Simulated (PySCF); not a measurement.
# C₃H₁₃NSi₂: electronic excitations at several levels of theory, part 2 of 2

PySCF 2.14.0. Atoms count from 0. The steps go on from the part before.

### 6 Excited states and response: B3LYP/def2-SVPD

Job settings and geometry (Å):

```
{"job": {"kind": "uv", "xc": "B3LYP", "basis": "def2-SVPD", "ip": true}, "charge": 0, "multiplicity": 1}
C     -1.789140     1.201582     0.487978
N     -1.276897    -0.115586     0.211625
C     -2.301098    -1.113215     0.035028
Si     0.321505    -0.348546    -0.433325
C      1.583084     0.654092     0.531661
Si     3.374604     0.205608     0.173395
H     -2.399508     1.614140    -0.342244
H     -0.969331     1.910017     0.680543
H     -2.430207     1.193337     1.389391
H     -2.956828    -0.915036    -0.838186
H     -1.852873    -2.108625    -0.104364
H     -2.954456    -1.166024     0.926141
H      0.603940    -1.813068    -0.324260
H      0.469285     0.029514    -1.883263
H      1.452864     1.726643     0.306471
H      1.393438     0.518716     1.610353
H      3.671055     0.351839    -1.285502
H      3.649836    -1.210424     0.567226
H      4.308684     1.094492     0.931919
```

Method: TDDFT B3LYP/def2-SVPD, vertical, gas phase, core orbitals frozen in the response.

What it wrote:

```text
coarse grid: 15632 points
cycle   1  E = -755.4777158527  dE =  9.842e-02  |g| = 4.867e-01  |ddm| = 5.632e+00
cycle   2  E = -755.4236973049  dE =  5.402e-02  |g| = 6.662e-01  |ddm| = 1.455e+00
cycle   3  E = -755.5363855575  dE = -1.127e-01  |g| = 8.734e-02  |ddm| = 8.531e-01
cycle   4  E = -755.5378361525  dE = -1.451e-03  |g| = 3.904e-02  |ddm| = 1.358e-01
cycle   5  E = -755.5381740550  dE = -3.379e-04  |g| = 7.331e-03  |ddm| = 5.081e-02
cycle   6  E = -755.5381887593  dE = -1.470e-05  |g| = 2.457e-03  |ddm| = 1.460e-02
cycle   7  E = -755.5381903309  dE = -1.572e-06  |g| = 3.633e-04  |ddm| = 3.459e-03
final grid: 138304 points
cycle   8  E = -755.6404242514  dE = -3.720e-05  |g| = 5.025e-03  |ddm| = 1.327e-01
cycle   9  E = -755.6404191619  dE =  5.090e-06  |g| = 6.689e-03  |ddm| = 1.620e-02
cycle  10  E = -755.6404308492  dE = -1.169e-05  |g| = 7.882e-04  |ddm| = 8.275e-03
cycle  11  E = -755.6404309793  dE = -1.301e-07  |g| = 1.670e-04  |ddm| = 9.084e-04
cycle  12  E = -755.6404309848  dE = -5.463e-09  |g| = 5.200e-05  |ddm| = 3.141e-04
cycle  13  E = -755.6404309855  dE = -7.010e-10  |g| = 1.742e-05  |ddm| = 9.341e-05
converged SCF energy = -755.6404309855

Static polarisability (au): isotropic 103.512, principal 88.187 96.449 125.899

Singlet excitations
state   eV       nm        f      main configurations
  1   5.3868    230.2   0.00901   H->L 0.61, H->L+1 0.38
  2   5.5653    222.8   0.01943   H->L+1 0.59, H->L 0.37
  3   5.9392    208.8   0.02920   H->L+2 0.90
  4   6.2443    198.6   0.00098   H->L+3 0.82, H->L+4 0.10
  5   6.6042    187.7   0.01066   H->L+4 0.83, H->L+3 0.09
  6   6.6839    185.5   0.01175   H->L+6 0.92
  7   6.7705    183.1   0.00224   H->L+5 0.87
  8   7.0031    177.0   0.01398   H->L+7 0.87
  9   7.1668    173.0   0.00147   H->L+8 0.61, H->L+9 0.29
 10   7.2195    171.7   0.01627   H->L+9 0.48, H->L+8 0.27, H->L+11 0.12

Triplet excitations (Tamm-Dancoff, eV): 5.2829 5.4024 5.7841 6.1876
Vertical ionisation energy (delta-SCF) = 8.1854 eV
```

Run time: 78 s. Hardware: 1 thread, shared host.

In short: HOMO -6.12 eV, LUMO 0.11 eV; lowest singlet 5.39 eV.

### 7 Excited states and response: PBE0/def2-SVPD

Same as in step 6 but for these lines:

```diff
@@ -1,2 +1,2 @@
-{"job": {"kind": "uv", "xc": "B3LYP", "basis": "def2-SVPD", "ip": true}, "charge": 0, "multiplicity": 1}
+{"job": {"kind": "uv", "xc": "PBE0", "basis": "def2-SVPD", "ip": true}, "charge": 0, "multiplicity": 1}
 C     -1.789140     1.201582     0.487978
```

With the program's defaults for keys left out, this is: TDDFT PBE0/def2-SVPD, vertical, gas phase, core orbitals frozen in the response.

What it wrote:

```text
coarse grid: 15632 points
cycle   1  E = -754.9974143283  dE =  1.081e-01  |g| = 4.063e-01  |ddm| = 5.249e+00
cycle   2  E = -754.9736984440  dE =  2.372e-02  |g| = 5.084e-01  |ddm| = 1.218e+00
cycle   3  E = -755.0391158642  dE = -6.542e-02  |g| = 6.556e-02  |ddm| = 6.554e-01
cycle   4  E = -755.0399027698  dE = -7.869e-04  |g| = 3.060e-02  |ddm| = 1.032e-01
cycle   5  E = -755.0401095426  dE = -2.068e-04  |g| = 5.586e-03  |ddm| = 4.028e-02
cycle   6  E = -755.0401179896  dE = -8.447e-06  |g| = 1.708e-03  |ddm| = 1.153e-02
final grid: 138304 points
cycle   7  E = -755.1327074939  dE = -3.155e-05  |g| = 7.226e-03  |ddm| = 1.143e-01
cycle   8  E = -755.1326980617  dE =  9.432e-06  |g| = 9.392e-03  |ddm| = 2.106e-02
cycle   9  E = -755.1327211797  dE = -2.312e-05  |g| = 7.806e-04  |ddm| = 1.141e-02
cycle  10  E = -755.1327213062  dE = -1.265e-07  |g| = 2.113e-04  |ddm| = 9.620e-04
cycle  11  E = -755.1327213152  dE = -8.968e-09  |g| = 6.147e-05  |ddm| = 3.703e-04
cycle  12  E = -755.1327213162  dE = -9.663e-10  |g| = 2.163e-05  |ddm| = 1.142e-04
converged SCF energy = -755.1327213162

Static polarisability (au): isotropic 102.909, principal 87.500 95.828 125.397

Singlet excitations
state   eV       nm        f      main configurations
  1   5.5754    222.4   0.00628   H->L+1 0.60, H->L 0.38
  2   5.7597    215.3   0.02115   H->L 0.59, H->L+1 0.36
  3   6.1415    201.9   0.03424   H->L+2 0.92
  4   6.5317    189.8   0.00215   H->L+3 0.78, H->L+4 0.13
  5   6.8864    180.0   0.00303   H->L+4 0.49, H->L+5 0.27, H->L+3 0.12
  6   6.9274    179.0   0.02351   H->L+6 0.77, H->L+4 0.09
  7   7.0173    176.7   0.00166   H->L+5 0.61, H->L+4 0.25
  8   7.2236    171.6   0.01420   H->L+7 0.84
  9   7.4147    167.2   0.00250   H->L+8 0.70, H->L+9 0.10
 10   7.4510    166.4   0.01275   H->L+9 0.43, H->L+11 0.24, H->L+8 0.13

Triplet excitations (Tamm-Dancoff, eV): 5.4158 5.5821 5.9593 6.4310
Vertical ionisation energy (delta-SCF) = 8.1370 eV
```

Wall time 81 s (1 thread, shared host).

Key values: HOMO -6.32 eV, LUMO 0.34 eV; lowest singlet 5.58 eV.

### 8 Excited states and response: BHandHLYP/def2-SVPD

Same as in step 7 but for these lines:

```diff
@@ -1,2 +1,2 @@
-{"job": {"kind": "uv", "xc": "PBE0", "basis": "def2-SVPD", "ip": true}, "charge": 0, "multiplicity": 1}
+{"job": {"kind": "uv", "xc": "BHandHLYP", "basis": "def2-SVPD", "ip": true}, "charge": 0, "multiplicity": 1}
 C     -1.789140     1.201582     0.487978
```

Level: TDDFT BHandHLYP/def2-SVPD, vertical, gas phase, core orbitals frozen in the response.

What it wrote:

```text
coarse grid: 15632 points
cycle   1  E = -755.3773022204  dE =  1.983e-01  |g| = 3.457e-01  |ddm| = 5.225e+00
cycle   2  E = -755.3931999244  dE = -1.590e-02  |g| = 2.694e-01  |ddm| = 9.226e-01
cycle   3  E = -755.4101404779  dE = -1.694e-02  |g| = 6.399e-02  |ddm| = 3.813e-01
cycle   4  E = -755.4110370681  dE = -8.966e-04  |g| = 1.926e-02  |ddm| = 1.018e-01
cycle   5  E = -755.4111224118  dE = -8.534e-05  |g| = 4.055e-03  |ddm| = 2.645e-02
cycle   6  E = -755.4111268718  dE = -4.460e-06  |g| = 5.864e-04  |ddm| = 7.000e-03
final grid: 138304 points
cycle   7  E = -755.4775178489  dE = -1.723e-05  |g| = 2.318e-03  |ddm| = 7.737e-02
cycle   8  E = -755.4775181987  dE = -3.498e-07  |g| = 2.074e-03  |ddm| = 9.105e-03
cycle   9  E = -755.4775193241  dE = -1.125e-06  |g| = 2.269e-04  |ddm| = 2.640e-03
cycle  10  E = -755.4775193342  dE = -1.010e-08  |g| = 1.129e-04  |ddm| = 4.205e-04
cycle  11  E = -755.4775193370  dE = -2.787e-09  |g| = 1.993e-05  |ddm| = 1.985e-04
cycle  12  E = -755.4775193371  dE = -1.123e-10  |g| = 5.171e-06  |ddm| = 3.562e-05
converged SCF energy = -755.4775193371

Static polarisability (au): isotropic 99.008, principal 85.148 92.903 118.972

Singlet excitations
state   eV       nm        f      main configurations
  1   6.1875    200.4   0.01259   H->L+1 0.56, H->L 0.37
  2   6.5854    188.3   0.02761   H->L 0.50, H->L+1 0.28
  3   6.8824    180.1   0.03226   H->L+3 0.50, H->L+2 0.36
  4   7.3036    169.8   0.00757   H->L+4 0.40, H->L+3 0.26, H->L+2 0.21
  5   7.6120    162.9   0.03341   H->L+5 0.50, H->L+6 0.30
  6   7.8293    158.4   0.00490   H->L+7 0.30, H->L+4 0.14, H->L+9 0.13
  7   7.9157    156.6   0.01536   H->L+4 0.35, H->L+7 0.21, H->L+2 0.19
  8   8.0053    154.9   0.02198   H->L+9 0.44, H->L+7 0.24, H->L+11 0.09
  9   8.1767    151.6   0.01402   H->L+6 0.22, H->L+5 0.22, H->L+10 0.14
 10   8.3197    149.0   0.07560   H->L+11 0.72

Triplet excitations (Tamm-Dancoff, eV): 6.0199 6.3586 6.6475 7.1333
Vertical ionisation energy (delta-SCF) = 8.1187 eV
```

It took 78 s on 1 thread, shared host.

Key values: HOMO -7.57 eV, LUMO 0.93 eV; lowest singlet 6.19 eV.

### 9 Run by run: electronic excitations

Excitations and ground-state properties, with basis size and wall time:

| run | lowest singlet (eV) | brightest (eV) | f | gap (eV) | α (Å³) | μ (D) | functions | time |
| --- | --- | --- | --- | --- | --- | --- | --- | --- |
| HF/def2-SVPD | 7.31 | 9.57 | 0.188 | 12.01 | 13.96 | 1.48 | 232 | 24 s |
| LDA/def2-SVPD | 4.58 | 5.20 | 0.031 | 4.54 | 16.35 | 1.50 | 232 | 67 s |
| PBE/def2-SVPD | 4.69 | 5.25 | 0.031 | 4.66 | 15.96 | 1.51 | 232 | 1.7 min |
| B3LYP/def2-SVPD | 5.39 | 5.94 | 0.029 | 6.23 | 15.34 | 1.47 | 232 | 78 s |
| PBE0/def2-SVPD | 5.58 | 6.14 | 0.034 | 6.67 | 15.25 | 1.49 | 232 | 81 s |
| BHandHLYP/def2-SVPD | 6.19 | 8.32 | 0.076 | 8.50 | 14.67 | 1.45 | 232 | 78 s |

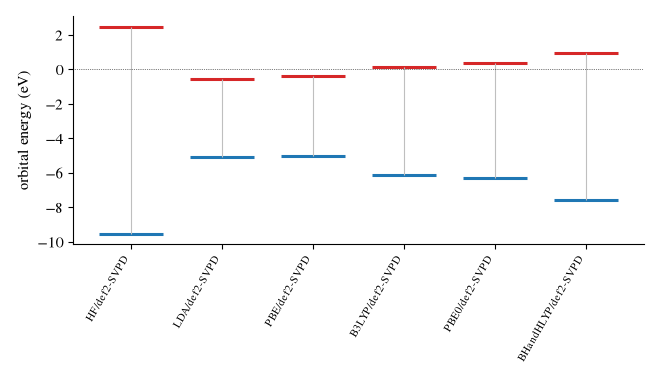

HOMO (blue) and LUMO (red) run by run.

### 10 Outcome

What follows sums up all 2 parts.

```
                                quantity                        value
                             point group                           C1
    rotational constants (main isotopes)         5.74, 0.91, 0.83 GHz
           lowest singlet (HF/def2-SVPD)  7.31 eV (170 nm), f = 0.023
brightest single state of those computed  state 9, 9.57 eV, f = 0.188
                          lowest triplet                      6.98 eV
       vertical ionisation energy (ΔSCF)                      7.18 eV
             range of the lowest singlet              4.58 to 7.31 eV
```

What this shows: Single values in the summary come from the first run of each kind that ended normally (HF/def2-SVPD), which need not be the best level. Relaxing lowered the energy by 0.108 eV in 9 steps; the close pair that moved most is Si5–H17, from 1.463 to 1.495 Å. The first singlet state (HOMO→LUMO+1 0.49, HOMO→LUMO 0.23) lies at 7.31 eV and is weak; of the 10 states computed, the strongest absorption comes from state 9 at 9.57 eV (the last state computed is bright too, and its partners may lie past the list). The lowest triplet lies 0.33 eV below the lowest singlet (triplets in Tamm-Dancoff, singlets in full TDDFT). At HF/def2-SVPD, all states lie near or above the ionisation energy, where they hang on the basis. ΔSCF puts the ionisation energy at 7.18 eV, 2.38 eV below −ε(HOMO). The lowest singlet runs from 4.58 eV (LDA/def2-SVPD) to 7.31 eV (HF/def2-SVPD), while the orbital gap spans 4.54 to 12.01 eV. The lowest state need not be the same one in every run. The runs solved for a few states only, so the brightest column depends on that window.
